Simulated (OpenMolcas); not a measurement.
**AlHCl$_{2}$: single-point calculation (part 1 of 2)**

- system: AlHCl$_{2}$
- method: CCSD(T)/STO-3G, RHF (OpenMolcas 26.06)

A bond length was changed on purpose from its optimised value. The run did not end well.

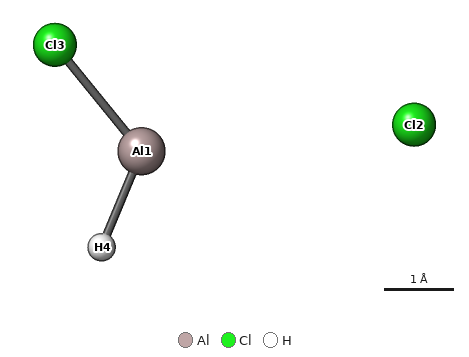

Fig. 1: The structure as given in the input (ball-and-stick view, seen at a tilt; atoms are numbered from 1 in the order of the input). Sticks mark near contacts.

### What the run reported

| quantity | value |
| --- | --- |
| outcome | not converged |
| basis functions | 28 |
| hardware | 1 thread of Arm Neoverse V1, 24 GiB of memory available, shared host |
| wall time | 2.7 s |
| peak memory | 0.37 GiB |

### What went wrong

The run did not converge. Its last values aren't those of a finished run.

### Input
```
&GATEWAY
  BasLib=$CurrDir
  Coord
  4
  angstrom
  Al      -2.067301       0.021278      -0.015120
  Cl       1.971850      -0.182600       0.014280
  Cl      -3.115231       1.751828      -0.030530
  H       -2.847961      -1.284692      -0.012720
  Basis=STO-3G
  Group=NoSym

&SEWARD

&SCF
  Thresholds=1e-10 1e-07 1e-07 1e-05
  PrOrbitals=1 1

&RASSCF
  FileOrb=$Project.ScfOrb
  Spin=1
  Nactel=0 0 0
  Inactive=24
  Ras2=0
  OutOrbitals=Canonical
  OrbListing=Nothing

&MOTRA
  JobIph
  Frozen=15

&CCSDT
  CCT
  Triples=2
  Iterations=80
  Accuracy=1e-08
  Extrapolation=5 4
```

Command:
```bash
export MOLCAS_MEM=1860
pymolcas run.input > run.log
```

### Output
```
--- Start Module: gateway ---

                                              &GATEWAY

                       available to each process: 1.9 GB of memory, 1 thread

 Basis Set     1 Label: AL.STO-3G
 Basis set is read from library:.
 basistype.tbl is not found

 Basis Set     2 Label: CL.STO-3G
 Basis set is read from library:.
 basistype.tbl is not found

 Basis Set     3 Label: H.STO-3G
 Basis set is read from library:.
 basistype.tbl is not found

++    Symmetry information:
      ---------------------

                    Character Table for C1

                             E
                    a        1  x, y, xy, Rz, z, xz, Ry, yz, Rx, I
--

++    Basis set information:
      ----------------------

      Basis set label: AL.STO-3G.........

      Electronic valence basis set:
      ------------------
      Associated Effective Charge  13.000000 au
      Associated Actual Charge     13.000000 au
      Nuclear Model: Point charge

      Shell  nPrim  nBasis  Cartesian Spherical Contaminant
         s       9       3        X
         p       6       2        X

      Basis set label: CL.STO-3G.........

      Electronic valence basis set:
      ------------------
      Associated Effective Charge  17.000000 au
      Associated Actual Charge     17.000000 au
      Nuclear Model: Point charge

      Shell  nPrim  nBasis  Cartesian Spherical Contaminant
         s       9       3        X
         p       6       2        X

      Basis set label: H.STO-3G.........

      Electronic valence basis set:
      ------------------
      Associated Effective Charge   1.000000 au
      Associated Actual Charge      1.000000 au
      Nuclear Model: Point charge

      Shell  nPrim  nBasis  Cartesian Spherical Contaminant
         s       3       1        X
--

++    Molecular structure info:
      -------------------------

                    ************************************************
                    **** Cartesian Coordinates / bohr, angstrom ****
                    ************************************************

     Center  Label                x              y              z                     x              y              z
        1      AL1             -3.906633       0.040210      -0.028573             -2.067301       0.021278      -0.015120
        2      CL2              3.726256      -0.345064       0.026985              1.971850      -0.182600       0.014280
        3      CL3             -5.886933       3.310475      -0.057693             -3.115231       1.751828      -0.030530
        4      H4              -5.381866      -2.427716      -0.024037             -2.847961      -1.284692      -0.012720

                    ***************************************
                    *    InterNuclear Distances / bohr    *
                    ***************************************

               1 AL1           2 CL2           3 CL3           4 H4
    1 AL1      0.000000
    2 CL2      7.642808        0.000000
    3 CL3      3.823228       10.285113        0.000000
    4 H4       2.875238        9.343337        5.760474        0.000000

                    *******************************************
                    *    InterNuclear Distances / angstrom    *
                    *******************************************

               1 AL1           2 CL2           3 CL3           4 H4
    1 AL1      0.000000
    2 CL2      4.044400        0.000000
    3 CL3      2.023165        5.442648        0.000000
    4 H4       1.521510        4.944281        3.048312        0.000000
--

            Nuclear Potential Energy            124.11147638 au

--- Stop Module: gateway /rc=_RC_ALL_IS_WELL_ ---

--- Start Module: seward ---

                                              &SEWARD

                       available to each process: 1.9 GB of memory, 1 thread

               SEWARD will generate:
                  Multipole Moment integrals up to order  2
                  Kinetic Energy integrals
                  Nuclear Attraction integrals (point charge)
                  One-Electron Hamiltonian integrals
                  Velocity integrals
                  Orbital angular momentum around ( -1.9033   1.0450  -0.0191 )
                  Velocity quadrupole around ( -1.9033   1.0450  -0.0191 )
                  Two-Electron Repulsion integrals

                   Integrals are discarded if absolute value <: 1.00E-14
                   Integral cutoff threshold is set to       <: 1.00E-16

            Nuclear Potential Energy            124.11147638 au

      Basis set specifications :
      Symmetry species         a
      Basis functions           28

--- Stop Module: seward /rc=_RC_ALL_IS_WELL_ ---

--- Start Module: scf ---

                                                &SCF

                       available to each process: 1.9 GB of memory, 1 thread

++    Input section:
      --------------

      Header of the integral files:

      Cartesian coordinates in angstrom:
      -----------------------------------------------------
      No.  Label        X            Y            Z
      -----------------------------------------------------
       1   AL1       -2.06730100   0.02127800  -0.01512000
       2   CL2        1.97185000  -0.18260000   0.01428000
       3   CL3       -3.11523100   1.75182800  -0.03053000
       4   H4        -2.84796100  -1.28469200  -0.01272000
      -----------------------------------------------------
      Nuclear repulsion energy =  124.11147638
--

++    Orbital specifications:
      -----------------------

      Symmetry species               1
                                     a
      Frozen orbitals                0
      Occupied orbitals             24
      Secondary orbitals             4
      Deleted orbitals               0
      Total number of orbitals      28
      Number of basis functions     28
--

      Molecular charge                           0.000

++    Optimization specifications:
      ----------------------------

      SCF Algorithm: Conventional
      Minimized density differences are used
      Number of density matrices in core                 5
      Maximum number of NDDO SCF iterations            400
      Maximum number of HF SCF iterations              400
      Threshold for SCF energy change             1.00E-10
      Threshold for density matrix                1.00E-07
      Threshold for Fock matrix                   1.00E-07
      Threshold for linear dependence             1.00E-09
      Threshold at which DIIS is turned on        1.50E-01
      Maximum depth in the DIIS procedure                5
      Maximum depth in the BFGS Hessian update          30
      Threshold at which QNR/C2DIIS is turned on  7.50E-02
      Threshold for Norm(delta) (QNR/C2DIIS)      1.00E-05
      All orbitals punched on: SCFORB
--

      Input vectors read from INPORB
      Orbital file label: *Guess orbitals

++ Convergence information
                                   SCF        iterations: Energy and convergence statistics

Iter     Tot. SCF        One-elec.       Two-elec.     Energy      Max Dij or  Max Fij      DNorm      TNorm      AccCon     Time
         Energy          Energy          Energy        Change      Delta Norm                                                in Sec.

 The total and one-electron energies are shifted by a value of      1000. a.u.

   1  -148.526250097  -844.510048248   571.872321776   0.00E+00    8.51E-01*   1.22E-01*    1.11E+01   1.32E+02   None         0.
   2  -148.650647146  -844.267018615   571.504895093  -1.24E-01*   3.75E-01*   4.45E-02*    2.75E+00   1.32E+02   EDIIS        0.
   3  -148.663916303  -844.396417399   571.621024721  -1.33E-02*   1.49E-01*   1.32E-02*    4.28E-01   1.32E+02   EDIIS        0.
   4  -148.665795913  -844.392070926   571.614798637  -1.88E-03*   4.10E-03*   4.09E-03*    5.21E-02   1.32E+02   c2DIIS       0.
   5  -148.666182410  -844.403177277   571.625518490  -3.86E-04*   1.70E-03*   2.90E-04*    4.81E-03   1.32E+02   QNRc2DIIS    0.
   6  -148.666184137  -844.402516084   571.624855571  -1.73E-06*   5.09E-04*   1.58E-04*    1.63E-03   1.32E+02   QNRc2DIIS    0.
   7  -148.666184427  -844.402604921   571.624944118  -2.90E-07*   1.73E-04*   3.18E-05*    4.82E-04   1.32E+02   QNRc2DIIS    0.
   8  -148.666184450  -844.402630648   571.624969822  -2.22E-08*   4.25E-05*   7.00E-06*    5.80E-05   1.32E+02   QNRc2DIIS    0.
   9  -148.666184451  -844.402590509   571.624929682  -1.33E-09*   8.52E-06    2.32E-06*    1.23E-04   1.32E+02   QNRc2DIIS    0.
  10  -148.666184451  -844.402585529   571.624924702  -6.82E-11    3.99E-06    2.15E-06*    6.09E-04   1.32E+02   QNRc2DIIS    0.
  11  -148.666184451  -844.402585807   571.624924980  -3.73E-11    8.47E-05*   2.06E-06*    9.33E-03   1.32E+02   QNRc2DIIS    0.
  12  -148.666184451  -844.402591319   571.624930492  -3.60E-10*   5.04E-07    1.55E-07*    4.19E-03   1.32E+02   QNRc2DIIS    0.
  13  -148.666184451  -844.402590799   571.624929972  -2.27E-13    3.67E-07    6.20E-08     1.89E-02   1.32E+02   QNRc2DIIS    0.

       Convergence after  13 Iterations
--

 *****************************************************************************************************************************
 *                                             SCF/KS-DFT Program, Final results                                             *
 *                                                       Final Results                                                       *
 *****************************************************************************************************************************

::    Total SCF energy                              -1148.6661844515
      One-electron energy                           -1844.4025907992
      Two-electron energy                             571.6249299719
      Nuclear repulsion energy                        124.1114763759
      Kinetic energy (interpolated)                  1130.3500980565
      Virial theorem                                    1.0162039057
      Total spin, S(S+1)                                0.0000000000
      Total spin, S                                     0.0000000000
      Max non-diagonal density matrix element           0.0000004776
      Max non-diagonal Fock matrix element              0.0000000509

      All orbitals with orbital energies smaller than  E(LUMO)+0.5 are printed

++    Molecular orbitals:
      -------------------

      Title: SCF orbitals

      Molecular orbitals for symmetry species 1: a

          Orbital            1         2         3         4         5         6         7         8         9        10
          Energy         -103.7231 -103.3405  -58.0374  -10.4139  -10.0560   -7.8572   -7.8524   -7.8522   -7.4980   -7.4959
          Occ. No.          2.0000    2.0000    2.0000    2.0000    2.0000    2.0000    2.0000    2.0000    2.0000    2.0000

          Orbital           11        12        13        14        15        16        17        18        19        20
          Energy           -7.4958   -4.9539   -3.1808   -3.1788   -3.1785   -1.0750   -0.7659   -0.6079   -0.5013   -0.4734
          Occ. No.          2.0000    2.0000    2.0000    2.0000    2.0000    2.0000    2.0000    2.0000    2.0000    2.0000

          Orbital           21        22        23        24        25        26        27
          Energy           -0.4665   -0.2013   -0.2012   -0.1694    0.0051    0.1686    0.3791
          Occ. No.          2.0000    2.0000    2.0000    2.0000    0.0000    0.0000    0.0000

--

++    Molecular charges:
      ------------------

      Mulliken charges per centre and basis function type
      ---------------------------------------------------

                AL1     CL2     CL3     H4
      1s       5.0052  5.9998  5.9901  1.1338
      2px      2.2386  3.6910  3.7744  0.0000
      2pz      2.0724  3.9999  3.9277  0.0000
      2py      2.4850  3.9985  3.6837  0.0000
      Total   11.8011 17.6892 17.3759  1.1338

      N-E      1.1989 -0.6892 -0.3759 -0.1338

      Total electronic charge=   48.000000

      Total            charge=   -0.000000
--

++    Molecular properties:
      ---------------------

      Charge (e):
                      =   -0.0000
      Dipole Moment (debye):
      Origin of the operator (angstrom)=   -1.0072    0.5530   -0.0101
                   X= -1.0254E+01               Y= -1.1164E+00               Z= -6.9502E-02           Total=  1.0315E+01
      Quadrupole Moment (debye*angstrom):
      Origin of the operator (angstrom)=   -1.0072    0.5530   -0.0101
                  XX= -6.5197E+01              XY=  1.2008E+01              XZ= -2.9590E-01              YY= -3.7479E+01
                  YZ=  1.2071E-01              ZZ= -3.0523E+01
      In traceless form (debye*angstrom)
                  XX= -3.1196E+01              XY=  1.8013E+01              XZ= -4.4386E-01              YY=  1.0381E+01
                  YZ=  1.8106E-01              ZZ=  2.0815E+01
--

--- Stop Module: scf /rc=_RC_ALL_IS_WELL_ ---

--- Start Module: rasscf ---

                                              &RASSCF

                       available to each process: 1.9 GB of memory, 1 thread

      Header of the ONEINT file:
      --------------------------

      OrdInt status: non-squared

      Cartesian coordinates in angstrom:
      -----------------------------------------------------
      No.  Label        X            Y            Z
      -----------------------------------------------------
       1   AL1       -2.06730100   0.02127800  -0.01512000
       2   CL2        1.97185000  -0.18260000   0.01428000
       3   CL3       -3.11523100   1.75182800  -0.03053000
       4   H4        -2.84796100  -1.28469200  -0.01272000
      -----------------------------------------------------
      Nuclear repulsion energy =  124.11147638

++    Wave function specifications:
      -----------------------------

      Number of closed shell electrons          48
      Number of electrons in active shells       0
      Max number of holes in RAS1 space          0
      Max nr of electrons in RAS3 space          0
      Number of inactive orbitals               24
      Number of active orbitals                  0
      Number of secondary orbitals               4
      Spin quantum number                      0.0
      State symmetry                             1
--

++    Orbital specifications:
      -----------------------

      Symmetry species                           1
                                                 a
      Frozen orbitals                            0
      Inactive orbitals                         24
      Active orbitals                            0
      RAS1 orbitals                              0
      RAS2 orbitals                              0
      RAS3 orbitals                              0
      Secondary orbitals                         4
      Deleted orbitals                           0
      Number of basis functions                 28
--

++    CI expansion specifications:
      ----------------------------

      Number of CSFs                             1
      Number of spin combinations                1
      Number of determinants                     1
      Number of root(s) required                 1
      Root chosen for geometry opt.              1
      CI root used                               1

      highest root included in the CI            1
      max. size of the explicit Hamiltonian      1
--

++    Optimization specifications:
      ----------------------------

      RASSCF algorithm: Conventional
      Maximum number of macro iterations       200
      Maximum number of SX iterations          100
      Threshold for RASSCF energy            1.000E-08
      Threshold for max MO rotation          1.000E-01
      Threshold for max BLB element          1.000E-04
      Level shift parameter                  5.000E-01
      Make Quasi-Newton update
--

      The MO-coefficients are taken from the file:
      run.ScfOrb
      Title: SCF orbitals

      Total molecular charge    0.00
```
